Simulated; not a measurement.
# Ge2Sb2O: one candidate of a structure search, part 2 of 3

Aim: relax a trial structure of Ge2Sb2O and see where it ends.

DFT PBE, scalar-relativistic, plane waves, PAW. The steps go on from the part before.

## Step 3: A loose first relaxation

Contents of input.yaml:

```yaml
crystal:
  lattice:
    - [4.43279539, 0.0, 0.0]
    - [0.0, 4.43279539, 0.0]
    - [0.0, 0.0, 6.01295643]
  atoms:
    - { symbol: Ge, position: [0.5, 0.5, 0.23999999] }
    - { symbol: Ge, position: [0.5, 0.5, 0.76000001] }
    - { symbol: Sb, position: [0.0, 0.5, 0.5] }
    - { symbol: Sb, position: [0.5, 0.0, 0.5] }
    - { symbol: O, position: [0.0, 0.0, 0.0] }
basis:
  ecutwfc: 420
kpoints:
  mp_grid: { grid: [4, 4, 4] }
hamiltonian:
  xc: pbe
scf:
  occupations: { method: gaussian, width: 0.1 }
  lower_state_search: "off"
output:
  forces: true
  stress: true
  eigenvalues: true
relax:
  adjacent_minimum: "off"
  f_tol: 0.04
  max_steps: 70
  cell: { stress_tol: 0.4 }
```

The run is started by

```sh
dft run input.yaml --threads 1 --pin off --max-ram 2560MiB --backend cpu --events-out ev --progress --plain --runs-dir out
```

The program printed:

```text
Warning: RAYON_NUM_THREADS=1 ignored (pool sized by the plan → 1); use --threads N
Engine: dft, x86_64-unknown-linux-gnu
Pseudopotentials: kind: paw
Pseudopotential: Ge, paw, valence charge 14, recommended cutoff 420 eV (normal), Ge.paw
Pseudopotential: Sb, paw, valence charge 15, recommended cutoff 420 eV (normal), Sb.paw
Pseudopotential: O, paw, valence charge 6, recommended cutoff 420 eV (normal), O.paw
Functional definition: PBE
  parameter kappa = 0.804
  parameter beta = 0.06672455060314922
  exchange = pbe_x(kappa = kappa, mu = beta*pi^2/3)
  correlation = pbe_c(beta = beta)
Crystal: 5 atoms, lattice volume = 118.153 Å³
Basis set: ecut = 420 eV, 2341 PW (Γ), exchange–correlation on 60×60×90 points (8 copies of the dense FFT grid, shifted against one another)
Bands: 39, of which v1, the nominal top of the filled ones, is band 32 counted from 1 (31 counted from 0)
Symmetry: 16 space group operations
Space group: P4/mmm (ITA 123), of the structure as read, at distance tolerance 4.9e-5 Å
k-points: 18 of 64
Non-local potential: Ge, projectors of the file, l = 0: 2, l = 1: 2, l = 2: 3, l = 3: 1
Non-local potential: Sb, projectors of the file, l = 0: 2, l = 1: 2, l = 2: 2, l = 3: 2
Non-local potential: O, projectors of the file, l = 0: 2, l = 1: 2, l = 2: 1
PAW form: soft (Blöchl's): semilocal exchange-correlation on the pseudo side does not see the compensation charge
PAW one-centre angular grid: Ge, 590 points (default); XC on 64 Gauss nodes
PAW one-centre angular grid: Sb, 590 points (default); XC on 64 Gauss nodes
PAW one-centre angular grid: O, 110 points (default); XC on 64 Gauss nodes
Initial density: superposition of atomic densities (neutral atoms: chi_scale 0, normalization atom), corrected by the library's trained network
Initial wavefunctions: pseudopotential atomic-orbital guess
Functional: x = pbe(κ = 0.804, μ = 0.2195149727645171), c = pbe(β = 0.06672455060314922)
SCF iter   1: F=—  HF=-22119.452167 eV  |F-HF|=—  |Δ(HF+E_count)|=         —  Δρ=1.80e-2  dr2=7.27e-1  ethr=1.77e-3  ⟨swp⟩=7.4  Hψ=2930  notcnv=0
preconditioner: auto → LDOS  [metal: Δε(μ)=0.038 eV  Ē_g=8.322 eV  σ=0.100 eV  W_gap=0.21  n_scr=28 (ndim 8)  ℏωp=16.7 eV  f_vac=0.035  D(μ)=4.00/eV (n_scr^D=28)  β→1.0]
SCF iter   2: F=—  HF=-22119.416903 eV  |F-HF|=—  |Δ(HF+E_count)|=   3.53e-2  Δρ=6.40e-3  dr2=9.00e-2  ethr=1.14e-3  ⟨swp⟩=1.7  Hψ=873  notcnv=0  defer=6
SCF iter   3: F=—  HF=-22119.412204 eV  |F-HF|=—  |Δ(HF+E_count)|=   4.70e-3  Δρ=2.28e-3  dr2=1.23e-2  ethr=1.41e-4  ⟨swp⟩=1.9  Hψ=770  notcnv=0  defer=11
SCF iter   4: F=—  HF=-22119.411642 eV  |F-HF|=—  |Δ(HF+E_count)|=   5.62e-4  Δρ=6.30e-4  dr2=7.94e-4  ethr=1.93e-5  ⟨swp⟩=1.0  Hψ=672  notcnv=0  defer=11
SCF iter   5: F=—  HF=-22119.411637 eV  |F-HF|=—  |Δ(HF+E_count)|=   4.40e-6  Δρ=1.94e-4  dr2=2.94e-5  ethr=1.24e-6  ⟨swp⟩=1.2  Hψ=737  notcnv=0  defer=11
SCF iter   6: F=—  HF=-22119.411633 eV  |F-HF|=—  |Δ(HF+E_count)|=   4.60e-6  Δρ=3.07e-5  dr2=1.59e-6  ethr=4.60e-8  ⟨swp⟩=2.0  Hψ=1055  notcnv=0  defer=11
SCF iter   7: F=-22119.411633 eV  HF=-22119.411633 eV  |F-HF|=1.84e-8  |Δ(HF+E_count)|=   2.50e-8  Δρ=1.17e-5  dr2=8.63e-8  ethr=1.56e-10  ⟨swp⟩=8.1  Hψ=3532  notcnv=0
SCF 1 converged in 7 iterations: F = -22119.411633 eV  dr2 = 8.63e-8
relax step   1: F+E_penalty+E_count = -22119.41163263 eV  Δ(F+E_penalty+E_count) = +0.000e0 eV  max|allowed force component| = 3.201e0 eV/Å  Δτ_max = 0.0000 Å  P = +7.053 GPa  Ω = 118.153 Å³  (7 SCF iters, dr2 threshold 1.00e-7 eV, accepted)
Crystal: 5 atoms, lattice volume = 122.440 Å³
Basis set: ecut = 420 eV, 2413 PW (Γ), exchange–correlation on 60×60×90 points (8 copies of the dense FFT grid, shifted against one another)
Initial density: handed on by an earlier stage of this run
Initial wavefunctions: those handed on with the density
iter 1 solved again at ethr=2.42e-4 eV; its pass at ethr=3.10e-3 eV (dr2=1.55e-1 eV) is discarded
SCF iter   1: F=—  HF=-22120.355714 eV  |F-HF|=—  |Δ(HF+E_count)|=         —  Δρ=8.68e-3  dr2=1.53e-1  ethr=2.42e-4  ⟨swp⟩=1.1  Hψ=3542  notcnv=0
preconditioner: auto → LDOS  [metal: Δε(μ)=0.017 eV  Ē_g=7.969 eV  σ=0.100 eV  W_gap=0.09  n_scr=28 (ndim 8)  ℏωp=16.4 eV  f_vac=0.023  D(μ)=6.48/eV (n_scr^D=56)  β→1.0]
SCF iter   2: F=—  HF=-22120.346286 eV  |F-HF|=—  |Δ(HF+E_count)|=   9.43e-3  Δρ=6.72e-3  dr2=7.91e-2  ethr=2.40e-4  ⟨swp⟩=2.4  Hψ=1233  notcnv=0
SCF iter   3: F=—  HF=-22120.336749 eV  |F-HF|=—  |Δ(HF+E_count)|=   9.54e-3  Δρ=2.04e-3  dr2=1.08e-2  ethr=1.24e-4  ⟨swp⟩=2.1  Hψ=1015  notcnv=0  defer=5
SCF iter   4: F=—  HF=-22120.335836 eV  |F-HF|=—  |Δ(HF+E_count)|=   9.13e-4  Δρ=1.06e-3  dr2=1.81e-3  ethr=1.69e-5  ⟨swp⟩=1.8  Hψ=767  notcnv=0  defer=5
SCF iter   5: F=—  HF=-22120.335701 eV  |F-HF|=—  |Δ(HF+E_count)|=   1.35e-4  Δρ=3.41e-4  dr2=7.70e-5  ethr=2.83e-6  ⟨swp⟩=1.2  Hψ=720  notcnv=0  defer=5
SCF iter   6: F=—  HF=-22120.335718 eV  |F-HF|=—  |Δ(HF+E_count)|=   1.77e-5  Δρ=6.27e-5  dr2=5.24e-6  ethr=1.20e-7  ⟨swp⟩=2.0  Hψ=1052  notcnv=0  defer=5
SCF iter   7: F=—  HF=-22120.335719 eV  |F-HF|=—  |Δ(HF+E_count)|=   5.80e-7  Δρ=2.51e-5  dr2=5.71e-7  ethr=8.19e-9  ⟨swp⟩=2.0  Hψ=1008  notcnv=0  defer=5
SCF iter   8: F=-22120.335719 eV  HF=-22120.335719 eV  |F-HF|=2.75e-8  |Δ(HF+E_count)|=   1.69e-7  Δρ=7.85e-6  dr2=5.44e-8  ethr=7.81e-10  ⟨swp⟩=6.6  Hψ=2688  notcnv=0
the search or the solves at the SCF's close seem to have found levels that the self-consistency loop had missed (the run counts 1). By its estimate they hold under 1e-12 electrons; where the run keeps them, the occupations were computed again with them
SCF 2 converged in 8 iterations: F = -22120.335719 eV  dr2 = 5.44e-8
relax step   2: F+E_penalty+E_count = -22120.33571910 eV  Δ(F+E_penalty+E_count) = -9.241e-1 eV  max|allowed force component| = 6.981e-1 eV/Å  Δτ_max = 0.1971 Å  P = +0.580 GPa  Ω = 122.440 Å³  energy of the carried Pulay correction = -3.248e-3 eV  (8 SCF iters, dr2 threshold 5.00e-7 eV, accepted)
Crystal: 5 atoms, lattice volume = 119.419 Å³
Basis set: ecut = 420 eV, 2349 PW (Γ), exchange–correlation on 60×60×90 points (8 copies of the dense FFT grid, shifted against one another)
iter 1 solved again at ethr=1.06e-4 eV; its pass at ethr=3.10e-3 eV (dr2=6.79e-2 eV) is discarded
SCF iter   1: F=—  HF=-22120.629915 eV  |F-HF|=—  |Δ(HF+E_count)|=         —  Δρ=7.55e-3  dr2=6.79e-2  ethr=1.06e-4  ⟨swp⟩=1.0  Hψ=3989  notcnv=0
preconditioner: auto → LDOS  [metal: Δε(μ)=0.038 eV  Ē_g=8.013 eV  σ=0.100 eV  W_gap=0.21  n_scr=36 (ndim 8)  ℏωp=16.6 eV  f_vac=0.012  D(μ)=3.18/eV (n_scr^D=20)  β→1.0]
SCF iter   2: F=—  HF=-22120.620908 eV  |F-HF|=—  |Δ(HF+E_count)|=   9.01e-3  Δρ=4.72e-3  dr2=3.57e-2  ethr=1.06e-4  ⟨swp⟩=2.1  Hψ=1017  notcnv=0
SCF iter   3: F=—  HF=-22120.617472 eV  |F-HF|=—  |Δ(HF+E_count)|=   3.44e-3  Δρ=2.24e-3  dr2=5.00e-3  ethr=5.58e-5  ⟨swp⟩=2.0  Hψ=857  notcnv=0
SCF iter   4: F=—  HF=-22120.617408 eV  |F-HF|=—  |Δ(HF+E_count)|=   6.44e-5  Δρ=5.65e-4  dr2=6.71e-4  ethr=7.81e-6  ⟨swp⟩=2.0  Hψ=894  notcnv=0
SCF iter   5: F=—  HF=-22120.617428 eV  |F-HF|=—  |Δ(HF+E_count)|=   2.04e-5  Δρ=2.25e-4  dr2=8.90e-5  ethr=1.05e-6  ⟨swp⟩=1.1  Hψ=709  notcnv=0
SCF iter   6: F=—  HF=-22120.617405 eV  |F-HF|=—  |Δ(HF+E_count)|=   2.28e-5  Δρ=6.20e-5  dr2=5.77e-6  ethr=1.39e-7  ⟨swp⟩=1.1  Hψ=742  notcnv=0
SCF iter   7: F=-22120.617406 eV  HF=-22120.617406 eV  |F-HF|=9.54e-8  |Δ(HF+E_count)|=   1.08e-6  Δρ=1.58e-5  dr2=2.70e-7  ethr=7.81e-10  ⟨swp⟩=3.8  Hψ=2556  notcnv=0
SCF 3 converged in 7 iterations: F = -22120.617406 eV  dr2 = 2.70e-7
relax step   3: F+E_penalty+E_count = -22120.61740608 eV  Δ(F+E_penalty+E_count) = -2.817e-1 eV  max|allowed force component| = 7.412e-1 eV/Å  Δτ_max = 0.1306 Å  P = -0.506 GPa  Ω = 119.419 Å³  energy of the carried Pulay correction = -9.716e-4 eV  (7 SCF iters, dr2 threshold 5.00e-7 eV, accepted)
[... from here on, the SCF cycles and remarks between the steps are left out ...]
relax step   4: F+E_penalty+E_count = -22120.92476434 eV  Δ(F+E_penalty+E_count) = -3.074e-1 eV  max|allowed force component| = 2.142e-1 eV/Å  Δτ_max = 0.0193 Å  P = +0.186 GPa  Ω = 116.291 Å³  energy of the carried Pulay correction = +1.448e-3 eV  (7 SCF iters, dr2 threshold 5.00e-7 eV, accepted)
relax step   5: F+E_penalty+E_count = -22121.00713354 eV  Δ(F+E_penalty+E_count) = -8.237e-2 eV  max|allowed force component| = 4.158e-1 eV/Å  Δτ_max = 0.0431 Å  P = +1.742 GPa  Ω = 113.381 Å³  energy of the carried Pulay correction = +3.757e-3 eV  (8 SCF iters, dr2 threshold 5.00e-7 eV, accepted)
relax step   6: F+E_penalty+E_count = -22120.73398844 eV  Δ(F+E_penalty+E_count) = +2.731e-1 eV  max|allowed force component| = 1.696e0 eV/Å  Δτ_max = 0.1428 Å  P = +2.269 GPa  Ω = 115.494 Å³  energy of the carried Pulay correction = +2.075e-3 eV  (8 SCF iters, dr2 threshold 5.00e-7 eV, rejected (line search))
relax step   7: F+E_penalty+E_count = -22121.02530664 eV  Δ(F+E_penalty+E_count) = -1.817e-2 eV  max|allowed force component| = 2.227e-2 eV/Å  Δτ_max = 0.0175 Å  P = -0.647 GPa  Ω = 117.468 Å³  energy of the carried Pulay correction = +5.298e-4 eV  (9 SCF iters, accepted)
relax step   8: F+E_penalty+E_count = -22121.02955030 eV  Δ(F+E_penalty+E_count) = -4.244e-3 eV  max|allowed force component| = 1.421e-2 eV/Å  Δτ_max = 0.0037 Å  P = -0.007 GPa  Ω = 116.346 Å³  energy of the carried Pulay correction = +1.404e-3 eV  (6 SCF iters, dr2 threshold 5.00e-7 eV, accepted)
relax step   9: F+E_penalty+E_count = -22121.07476563 eV  Δ(F+E_penalty+E_count) = -4.522e-2 eV  max|allowed force component| = 7.901e-5 eV/Å  Δτ_max = 0.0000 Å  P = +0.535 GPa  Ω = 116.346 Å³  stress off target by 1.57e0 GPa  SCF on the basis re-selected at this cell (its energy is not comparable with the rows above)  (7 SCF iters)
relax step  10: F+E_penalty+E_count = -22121.08480101 eV  Δ(F+E_penalty+E_count) = -1.004e-2 eV  max|allowed force component| = 2.091e-2 eV/Å  Δτ_max = 0.0076 Å  P = +0.255 GPa  Ω = 117.148 Å³  energy of the carried Pulay correction = -7.477e-4 eV  (7 SCF iters, dr2 threshold 5.00e-7 eV, accepted)
relax step  11: F+E_penalty+E_count = -22121.08497766 eV  Δ(F+E_penalty+E_count) = -1.766e-4 eV  max|allowed force component| = 1.628e-2 eV/Å  Δτ_max = 0.0034 Å  P = -0.011 GPa  Ω = 117.744 Å³  energy of the carried Pulay correction = -1.268e-3 eV  (6 SCF iters, dr2 threshold 4.10e-7 eV, accepted)
iter 1 solved again at ethr=6.27e-7 eV; its pass at ethr=3.10e-3 eV (dr2=4.01e-4 eV) is discarded
SCF iter   1: F=—  HF=-22121.081730 eV  |F-HF|=—  |Δ(HF+E_count)|=         —  Δρ=6.05e-4  dr2=1.46e-5  ethr=6.27e-7  ⟨swp⟩=2.8  Hψ=4405  notcnv=0
preconditioner: auto → Resta (q_TF=auto, 2.465 Å⁻¹)  ε∞=5.3  [insulator: Δε(μ)=0.192 eV  Ē_g=8.103 eV  σ=0.100 eV  W_gap=0.60  n_scr=36 (ndim 8)  ℏωp=16.8 eV  f_vac=0.005  D(μ)=1.34/eV (n_scr^D=2)  ε∞_Penn≈5.3]
SCF iter   2: F=—  HF=-22121.085350 eV  |F-HF|=—  |Δ(HF+E_count)|=   3.62e-3  Δρ=3.04e-4  dr2=2.43e-6  ethr=2.27e-8  ⟨swp⟩=2.0  Hψ=918  notcnv=0
SCF iter   3: F=—  HF=-22121.086523 eV  |F-HF|=—  |Δ(HF+E_count)|=   1.17e-3  Δρ=5.08e-5  dr2=1.17e-7  ethr=3.80e-9  ⟨swp⟩=2.0  Hψ=899  notcnv=0
SCF iter   4: F=—  HF=-22121.086556 eV  |F-HF|=—  |Δ(HF+E_count)|=   3.31e-5  Δρ=1.68e-6  dr2=3.97e-9  ethr=1.82e-10  ⟨swp⟩=2.0  Hψ=917  notcnv=0
iter 5 did not close the SCF: its close was put off for the readings that it lacked (scf_convergence_deferred on its scf_iter line)
SCF iter   5: F=-22121.086556 eV  HF=-22121.086556 eV  |F-HF|=1.02e-9  |Δ(HF+E_count)|=   1.99e-9  Δρ=9.23e-7  dr2=1.19e-9  ethr=6.21e-12  ⟨swp⟩=2.0  Hψ=1095  notcnv=0
SCF iter   6: F=-22121.086556 eV  HF=-22121.086556 eV  |F-HF|=9.09e-11  |Δ(HF+E_count)|=  2.04e-10  Δρ=3.49e-7  dr2=1.73e-10  ethr=1.85e-12  ⟨swp⟩=2.4  Hψ=2498  notcnv=0
SCF 12 converged in 6 iterations: F = -22121.086556 eV  dr2 = 1.73e-10
relax step  12: F+E_penalty+E_count = -22121.08655588 eV  Δ(F+E_penalty+E_count) = -1.578e-3 eV  max|allowed force component| = 1.611e-2 eV/Å  Δτ_max = 0.0000 Å  P = +0.005 GPa  Ω = 117.744 Å³  stress off target by 2.15e-2 GPa  SCF on the basis re-selected at this cell (its energy is not comparable with the rows above)  (6 SCF iters)
basis re-selected at this cell: Δ(F+E_penalty+E_count) = -1.578e-3 eV, ΔP = +0.017 GPa vs the last step (what re-selecting the basis moved, of the pressure what is left beyond the Pulay correction that the steps carried, after the strain that the cell walked since its last selection, with what the two solves' SCF thresholds leave and, on support functions, any second-order correction that the steps lacked; it is no measure of the basis error at this ecutwfc). This SCF's stress stands 2.15e-2 GPa from its target on what of the cell is left free (relax.cell.stress_tol is 4.00e-1 GPa) and its largest allowed force component is 1.61e-2 eV/Å (relax.f_tol is 4.00e-2 eV/Å): within both
SCF converged after 6 iterations
Free energy (F): -22121.086556 eV
Harris-Foulkes:  -22121.086556 eV  (|F-HF|=9.09e-11)
Internal energy: -22121.079858 eV  (E = F + TS)
E sigma→0 (E₀):  -22121.083207 eV
Entropy (-TS):   -0.006698 eV (-1.340 meV/atom)
Fermi energy:    8.115318 eV
--- Per-component energies (eV) ---
  E_band       = -694.595647
  E_kinetic    = 799.791181
  E_local      = -8561.395131  (includes V_loc(G=0)·N_el)
  E_nonlocal   = 1601.235990
  E_hartree    = 3753.850798
  E_xc         = -498.473800
  E_vxc        = -410.872039  (∫ρ·V_xc dr)
  E_paw        = -13337.570444  (= ΣΔE_a)
  E_vpaw       = -1631.060487  (= ΣTr[D̂ρ^β])
  E_aug_tail   = 0.002790  (compensation charges beyond the density's cutoff)
  E_ewald      = -5878.521243
  E_smearing   = -0.006698  (= −TS)
  E_closure    = 0.000000  (closes the sum)
  Σ components = -22121.086556   (vs F -22121.086556, Δ=0.00e0)
--- Forces (eV/Å), atoms counted from 1 ---
  atom   1  Ge     0.00000000     0.00000000     0.01610645
  atom   2  Ge     0.00000000     0.00000000    -0.01610645
  atom   3  Sb     0.00000000    -0.00000000     0.00000000
  atom   4  Sb     0.00000000     0.00000000     0.00000000
  atom   5  O      0.00000000     0.00000000     0.00000000
  max |Σ_I F_I| component: 3.47e-18 eV/Å
--- Stress (GPa, compression-positive) ---
       -0.002590       0.000000       0.000000
        0.000000      -0.002590       0.000000
        0.000000       0.000000       0.021503
  P = ⅓ Tr σ = 0.0054 GPa (0.054 kbar)
--- Band table (eV; the first three rows and the last of 18) ---
  k-point 0: bands = ["-21.4001", "-21.2549", "-21.1724", "-21.1333", "-21.1333", "-21.0343", "-21.0298", "-21.0298", "-20.9839", "-20.8988", "-16.9893", "-16.9221", "-16.9221", "-16.9196", "-16.9116", "-16.9102", "-16.9023", "-16.8511", "-16.8511", "-16.7974", "-7.1726", "-4.9999", "-0.2425", "-0.1398", "3.0069", "4.3971", "4.3971", "7.1019", "7.1019", "7.3594", "7.4271", "7.7882", "9.7203", "10.0236", "10.0236", "10.5061", "10.5061", "11.2265", "13.5375"]
  k-point 1: bands = ["-21.4001", "-21.2549", "-21.1724", "-21.1333", "-21.1333", "-21.0343", "-21.0298", "-21.0298", "-20.9839", "-20.8988", "-16.9890", "-16.9213", "-16.9213", "-16.9198", "-16.9115", "-16.9102", "-16.9023", "-16.8519", "-16.8519", "-16.7977", "-7.1673", "-4.9955", "-1.0615", "1.1255", "3.0086", "4.4315", "4.4315", "5.3348", "6.9746", "6.9746", "7.5452", "9.3454", "9.6677", "9.8284", "9.8284", "10.9779", "10.9779", "11.4072", "13.6126"]
  k-point 2: bands = ["-21.4000", "-21.2549", "-21.1724", "-21.1333", "-21.1333", "-21.0343", "-21.0298", "-21.0298", "-20.9839", "-20.8987", "-16.9887", "-16.9205", "-16.9205", "-16.9199", "-16.9114", "-16.9102", "-16.9023", "-16.8527", "-16.8527", "-16.7980", "-7.1620", "-4.9910", "-1.3659", "2.2843", "3.0103", "3.8705", "4.4680", "4.4680", "6.8519", "6.8519", "7.4987", "9.6175", "9.7429", "9.7429", "10.3939", "10.9675", "11.3501", "11.3501", "13.7529"]
  k-point 17: bands = ["-21.2651", "-21.2651", "-21.1633", "-21.1267", "-21.1267", "-21.1266", "-21.0372", "-21.0084", "-20.9705", "-20.9705", "-16.9868", "-16.9231", "-16.9231", "-16.9139", "-16.9122", "-16.9066", "-16.9040", "-16.8534", "-16.8534", "-16.7964", "-7.0392", "-1.1078", "-1.1078", "-0.5373", "-0.3287", "2.4094", "4.6069", "4.6069", "4.8710", "6.4246", "7.4583", "7.4583", "7.5191", "9.6944", "9.6944", "11.6930", "11.7571", "11.7571", "15.6305"]
--- Relaxed structure (10 steps of the walk, 9 accepted, 2 SCFs on fresh bases) ---
  F+E_penalty+E_count = -22121.08655588 eV   max|allowed force component| = 1.611e-2 eV/Å   (the final SCF, on the basis selected at the relaxed cell)
  cell:  # Å, volume = 117.7437 Å³
    - [4.07230481545193, -3.6971121896914306e-34, 0.0]
    - [-3.6971121896914306e-34, 4.07230481545193, 0.0]
    - [0.0, 0.0, 7.0999815578938374]
  atoms:
    - { symbol: Ge, position: [0.5, 0.5, 0.17681546160074663] }
    - { symbol: Ge, position: [0.5, 0.5, 0.8231845383992535] }
    - { symbol: Sb, position: [2.3008400631418633e-34, 0.5, 0.5] }
    - { symbol: Sb, position: [0.5, -9.296194914700557e-36, 0.5] }
    - { symbol: O, position: [-6.287978486346984e-36, -9.06283538922885e-36, -8.9434254815116e-19] }
```

It took 66 s on 1 thread of Intel Xeon Platinum 8259CL at 2.50GHz (Skylake/Cascade Lake), shared host; peak memory 0.49 GiB.

The steps of the relaxation:

| step | E - E(step 1) (eV/cell) | largest force component (eV/Å) | pressure (GPa) | volume (Å³) |
| --- | --- | --- | --- | --- |
| 1 | 0.0000 | 3.2010 | 7.05 | 118.15 |
| 2 | -0.9241 | 0.6981 | 0.58 | 122.44 |
| 3 | -1.2058 | 0.7412 | -0.51 | 119.42 |
| 4 | -1.5131 | 0.2142 | 0.19 | 116.29 |
| 5 | -1.5955 | 0.4158 | 1.74 | 113.38 |
| 6 | -1.3224 | 1.6961 | 2.27 | 115.49 |
| 7 | -1.6137 | 0.0223 | -0.65 | 117.47 |
| 8 | -1.6179 | 0.0142 | -0.01 | 116.35 |
| 9 | -1.6631 | 0.0001 | 0.54 | 116.35 |
| 10 | -1.6732 | 0.0209 | 0.25 | 117.15 |
| 11 | -1.6733 | 0.0163 | -0.01 | 117.74 |
| 12 | -1.6749 | 0.0161 | 0.01 | 117.74 |

Step 1 is the start. Steps 9, 12 each repeat the geometry before them on a plane-wave basis chosen anew, so the energy can jump there without any move. Step 6 was tried and not accepted.

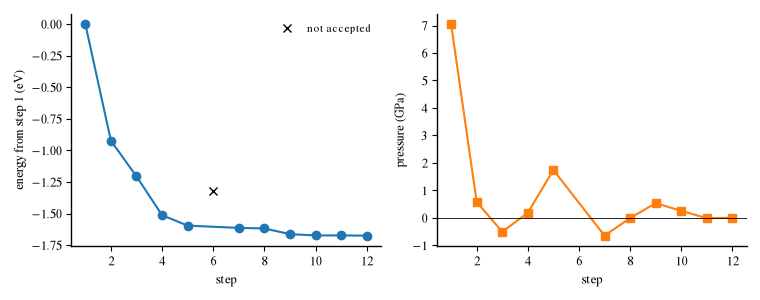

Energy and pressure along the relaxation.

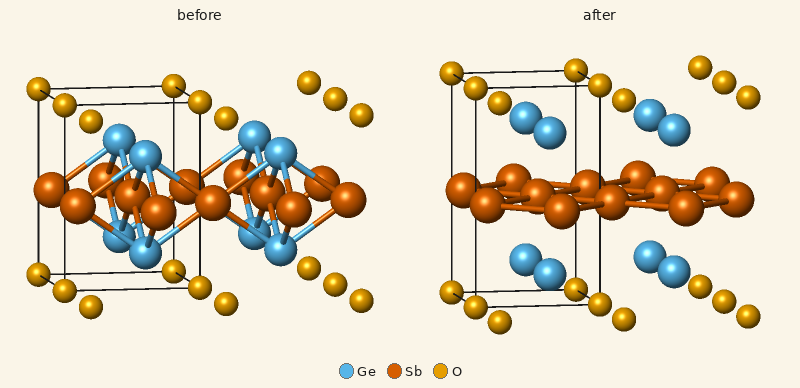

The structure before (left) and after (right) the relaxation, drawn at the same scale.

|  | before | after | change |
| --- | --- | --- | --- |
| a (Å) | 4.433 | 4.072 | -8.1 % |
| b (Å) | 4.433 | 4.072 | -8.1 % |
| c (Å) | 6.013 | 7.100 | +18.1 % |
| volume (Å³/atom) | 23.63 | 23.55 | -0.3 % |
| shortest distance (Å) | 2.712 | 2.511 | -7.4 % |
| space group (0.01 Å) | P4/mmm | P4/mmm | same |

The run keeps the 16 symmetry operations of the start, so it could not have lowered the symmetry.

(Part 2 of 3 ends here.)
